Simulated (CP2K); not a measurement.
**C2H2F4 (norflurane) at HF/3-21G**

Aim: the vertical ionisation energy of C2H2F4 (norflurane) at HF/3-21G, from 2 runs. 

Program for the calculation: CP2K 2026.2.

7 further runs of the same task are left out: 5 that didn't finish, 2 set aside as unsound or not needed.

## 1. The molecule

C2H2F4 has 8 atoms, charge 0, and is taken as a singlet. As SMILES, `FCC(F)(F)F`. The shape is that of a PBE0-D4/def2-TZVP optimisation.

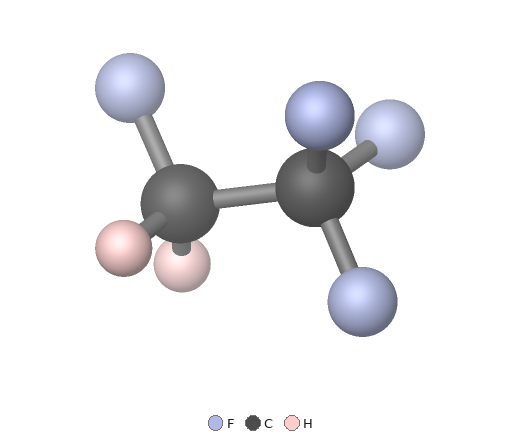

The structure, seen from a chosen angle (fluorine light blue, carbon dark grey, hydrogen pink).

## 2. The energy at HF/3-21G

Input file gas.inp:

```
&GLOBAL
  PROJECT gas
  RUN_TYPE ENERGY
  PRINT_LEVEL MEDIUM
&END GLOBAL

&FORCE_EVAL
  METHOD QUICKSTEP
  &DFT
    BASIS_SET_FILE_NAME ./3_21g.basis
    POTENTIAL_FILE_NAME POTENTIAL
    CHARGE 0
    MULTIPLICITY 1
    &QS
      METHOD GAPW
      EPS_DEFAULT 1.0E-10
    &END QS
    &MGRID
      CUTOFF 280
      REL_CUTOFF 50
      NGRIDS 4
    &END MGRID
    &POISSON
      PERIODIC NONE
      POISSON_SOLVER MULTIPOLE
    &END POISSON
    &SCF
      SCF_GUESS ATOMIC
      EPS_SCF 1.0E-07
      MAX_SCF 80
      ADDED_MOS 5
      &DIAGONALIZATION
        ALGORITHM STANDARD
      &END DIAGONALIZATION
      &MIXING
        METHOD DIRECT_P_MIXING
        ALPHA 0.4
      &END MIXING
    &END SCF
    &XC
      &XC_FUNCTIONAL NONE
      &END XC_FUNCTIONAL
      &HF
        FRACTION 1
        &SCREENING
          EPS_SCHWARZ 1.0E-10
          SCREEN_ON_INITIAL_P F
        &END SCREENING
        &INTERACTION_POTENTIAL
          POTENTIAL_TYPE COULOMB
        &END INTERACTION_POTENTIAL
        &MEMORY
          MAX_MEMORY 1050
        &END MEMORY
      &END HF
    &END XC
    &PRINT
      &MOMENTS
        PERIODIC F
        REFERENCE COM
        MAX_MOMENT 1
      &END MOMENTS
      &MO ON
        ENERGIES T
        OCCUPATION_NUMBERS T
        NDIGITS 6
        &EACH
          QS_SCF 0
        &END EACH
        ADD_LAST NUMERIC
      &END MO
      &LOWDIN ON
      &END LOWDIN
      &HIRSHFELD OFF
      &END HIRSHFELD
    &END PRINT
  &END DFT
  &SUBSYS
    &CELL
      ABC [angstrom] 9.6 9.9 9
      PERIODIC NONE
    &END CELL
    &COORD
      UNIT bohr
      F     -0.4244325    -2.8468724     1.7294773
      C     -0.3991102    -1.3942399    -0.4000550
      C      0.3991102     1.2742423     0.2560579
      F      2.7106232     1.3441622     1.2517546
      F      0.4102595     2.6679153    -1.8559000
      F     -1.1803229     2.3500634     1.8952063
      H      0.9486425    -2.1705394    -1.7576343
      H     -2.2909150    -1.3324459    -1.2243536
    &END COORD
    &TOPOLOGY
      &CENTER_COORDINATES
      &END CENTER_COORDINATES
    &END TOPOLOGY
    &KIND F
      BASIS_SET 3-21G
      POTENTIAL ALL
      LEBEDEV_GRID 194
      RADIAL_GRID 100
    &END KIND
    &KIND C
      BASIS_SET 3-21G
      POTENTIAL ALL
      LEBEDEV_GRID 194
      RADIAL_GRID 100
    &END KIND
    &KIND H
      BASIS_SET 3-21G
      POTENTIAL ALL
      LEBEDEV_GRID 194
      RADIAL_GRID 100
    &END KIND
  &END SUBSYS
&END FORCE_EVAL
```

The run is started by

```console
$ OMP_NUM_THREADS=1 cp2k.psmp -i gas.inp -o gas.out
```

Standard output:

```text
CP2K| version string:                                       CP2K version 2026.2
[...]
 GLOBAL| Method name                                                        CP2K
[...]
 GLOBAL| Run type                                                         ENERGY
[...]
 DFT| Spin restricted Kohn-Sham (RKS) calculation                            RKS
 DFT| Multiplicity                                                             1
[...]
 DFT| Charge                                                                   0
[...]
 QS| Method:                                                                GAPW
[...]
 QS| Density cutoff [a.u.]:                                                140.0
[...]
 QS| Relative density cutoff [a.u.]:                                        25.0
[...]
                             - Atoms:                                          8
[...]
                             - Spherical basis functions:                     58
[...]
 Number of electrons:                                                         50
[...]
     1 P_Mix/Diag. 0.40E+00    0.6     0.88086791      -473.2288140030 -4.73E+02
[...]
    16 DIIS/Diag.  0.25E-06    0.2     0.00000007      -472.0901287101  1.14E-13
  *** SCF run converged in    16 steps ***
[...]
  Overlap energy of the core charge distribution:               0.00000179480287
  Self energy of the core charge distribution:               -479.29999989503398
  Core Hamiltonian energy:                                    -30.45097728000563
  Hartree energy:                                             119.38530126894089
  Exchange-correlation energy:                                  0.00000000000000
  Hartree-Fock Exchange energy:                               -51.35525326266697
[...]
                     Mulliken Population Analysis
 #  Atom  Element  Kind  Atomic population                           Net charge
       1     F        1          9.385665                             -0.385665
       2     C        2          6.062765                             -0.062765
       3     C        2          4.871510                              1.128490
       4     F        1          9.387490                             -0.387490
       5     F        1          9.395171                             -0.395171
       6     F        1          9.387506                             -0.387506
       7     H        3          0.755072                              0.244928
       8     H        3          0.754821                              0.245179
 # Total charge                             50.000000                 -0.000000
[...]
  Dipole moment [Debye]
    X= -0.6248292E+00 Y= -0.1047450E+01 Z= -0.2144832E+01  Total=      2.4673607
 ENERGY| Total FORCE_EVAL ( QS ) energy [hartree]           -472.090128710095769
[...]
```

Run time: 4.5 s. Hardware: 1 thread of Arm Neoverse V1, shared host; peak memory 0.47 GiB.

## 3. The doublet cation at the same level

Input file qs.inp:

```
&GLOBAL
   PROJECT qs
   RUN_TYPE ENERGY
   PRINT_LEVEL MEDIUM
&END GLOBAL

&FORCE_EVAL
   METHOD QUICKSTEP
   &DFT
      BASIS_SET_FILE_NAME ./3_21g.basis
      POTENTIAL_FILE_NAME POTENTIAL
      CHARGE 1
      MULTIPLICITY 2
      SPIN_POLARIZED T
      &QS
         METHOD GAPW
         EPS_DEFAULT 1.0E-10
      &END QS
      &MGRID
         CUTOFF 280
         REL_CUTOFF 50
         NGRIDS 4
      &END MGRID
      &POISSON
         PERIODIC NONE
         POISSON_SOLVER MULTIPOLE
      &END POISSON
      # self-consistent field
      &SCF
         SCF_GUESS ATOMIC
         EPS_SCF 1.0E-06
         MAX_SCF 40
         &OT
            MINIMIZER CG
            PRECONDITIONER FULL_SINGLE_INVERSE
            LINESEARCH 3PNT
         &END OT
         &OUTER_SCF
            EPS_SCF 1.0E-06
            MAX_SCF 10
         &END OUTER_SCF
      &END SCF
      # exchange and correlation
      &XC
         &XC_FUNCTIONAL NONE
         &END XC_FUNCTIONAL
         # exact exchange
         &HF
            FRACTION 1
            &SCREENING
               EPS_SCHWARZ 1.0E-10
            &END SCREENING
            &MEMORY
               MAX_MEMORY 1050
            &END MEMORY
         &END HF
      &END XC
      # extra output
      &PRINT
         &MOMENTS
            PERIODIC F
            REFERENCE COM
            MAX_MOMENT 1
         &END MOMENTS
         &MO_CUBES
            NLUMO 1
            NHOMO -1
            WRITE_CUBE F
         &END MO_CUBES
         &LOWDIN ON
         &END LOWDIN
         &HIRSHFELD OFF
         &END HIRSHFELD
      &END PRINT
   &END DFT
   # atoms, cell and kinds
   &SUBSYS
      &CELL
         ABC 9.6 9.9 9
         PERIODIC NONE
      &END CELL
      &COORD
         F     -0.224600    -1.506500     0.915200
         C     -0.211200    -0.737800    -0.211700
         C      0.211200     0.674300     0.135500
         F      1.434400     0.711300     0.662400
         F      0.217100     1.411800    -0.982100
         F     -0.624600     1.243600     1.002900
         H      0.502000    -1.148600    -0.930100
         H     -1.212300    -0.705100    -0.647900
      &END COORD
      &TOPOLOGY
         &CENTER_COORDINATES
         &END CENTER_COORDINATES
      &END TOPOLOGY
      &KIND F
         BASIS_SET 3-21G
         POTENTIAL ALL
         LEBEDEV_GRID 194
         RADIAL_GRID 100
      &END KIND
      &KIND C
         BASIS_SET 3-21G
         POTENTIAL ALL
         LEBEDEV_GRID 194
         RADIAL_GRID 100
      &END KIND
      &KIND H
         BASIS_SET 3-21G
         POTENTIAL ALL
         LEBEDEV_GRID 194
         RADIAL_GRID 100
      &END KIND
   &END SUBSYS
&END FORCE_EVAL
```

The run is started by

```console
$ OMP_NUM_THREADS=1 cp2k.psmp qs.inp > qs.out
```

Standard output, cut to the lines that bear on the results:

```text
CP2K| version string:                                       CP2K version 2026.2
[...]
 GLOBAL| Method name                                                        CP2K
[...]
 GLOBAL| Run type                                                         ENERGY
[...]
 DFT| Spin unrestricted (spin-polarized) Kohn-Sham calculation               UKS
 DFT| Multiplicity                                                             2
[...]
 DFT| Charge                                                                   1
[...]
 QS| Method:                                                                GAPW
[...]
 QS| Density cutoff [a.u.]:                                                140.0
[...]
 QS| Relative density cutoff [a.u.]:                                        25.0
[...]
                             - Atoms:                                          8
[...]
                             - Spherical basis functions:                     58
[...]
 Number of electrons:                                                         25
[...]
     1 OT CG       0.64E-01    0.7     0.33550818      -457.0387718624 -4.57E+02
[...]
    13 OT CG       0.27E-01    0.3     0.00000096      -471.6064337778 -6.39E-11
  *** SCF run converged in    13 steps ***
[...]
  Overlap energy of the core charge distribution:               0.00000179480325
  Self energy of the core charge distribution:               -479.29999989503398
  Core Hamiltonian energy:                                    -31.29259890334287
  Hartree energy:                                             120.25611179086276
  Exchange-correlation energy:                                  0.00000000000000
  Hartree-Fock Exchange energy:                               -50.87008309223848
[...]
                     Mulliken Population Analysis
 #  Atom  Element  Kind  Atomic population (alpha,beta) Net charge  Spin moment
       1     F        1         4.858421     3.930463     0.211116     0.927958
       2     C        2         3.094216     3.199789    -0.294005    -0.105573
       3     C        2         2.404675     2.402179     1.193146     0.002495
       4     F        1         4.672270     4.671877    -0.344147     0.000393
[...]
  Dipole moment [Debye]
    X= -0.2242143E+01 Y= -0.7494768E+01 Z= -0.1835838E+01  Total=      8.0354871
[...]
 HOMO - LUMO gap [eV] :   11.625870
 ENERGY| Total FORCE_EVAL ( QS ) energy [hartree]           -471.606433777792347
[...]
```

Run time: 4.8 min. Hardware: 1 thread of Arm Neoverse V1, shared host; peak memory 0.49 GiB.

## 4. Outcome

At HF/3-21G:

| quantity | value |
| --- | --- |
| singlet C2H2F4: total energy | -472.09013 Eh |
| singlet C2H2F4: dipole moment | 2.47 D |
| singlet C2H2F4: HOMO energy | -14.77 eV |
| singlet C2H2F4: LUMO energy | 6.75 eV |
| singlet C2H2F4: HOMO–LUMO gap | 21.52 eV |
| doublet cation: total energy | -471.60643 Eh |
| doublet cation: HOMO energy (highest over α and β) | -22.12 eV |
| doublet cation: LUMO energy (lowest over α and β) | -10.50 eV |
| doublet cation: ⟨S²⟩ | 0.757 |
| vertical ionisation energy (to the doublet cation) | 13.162 eV |

What this shows: Removing an electron at fixed nuclei costs 13.16 eV (304 kcal/mol). The negative HOMO energy of the first species, 14.77 eV, lies 1.61 eV above that difference.
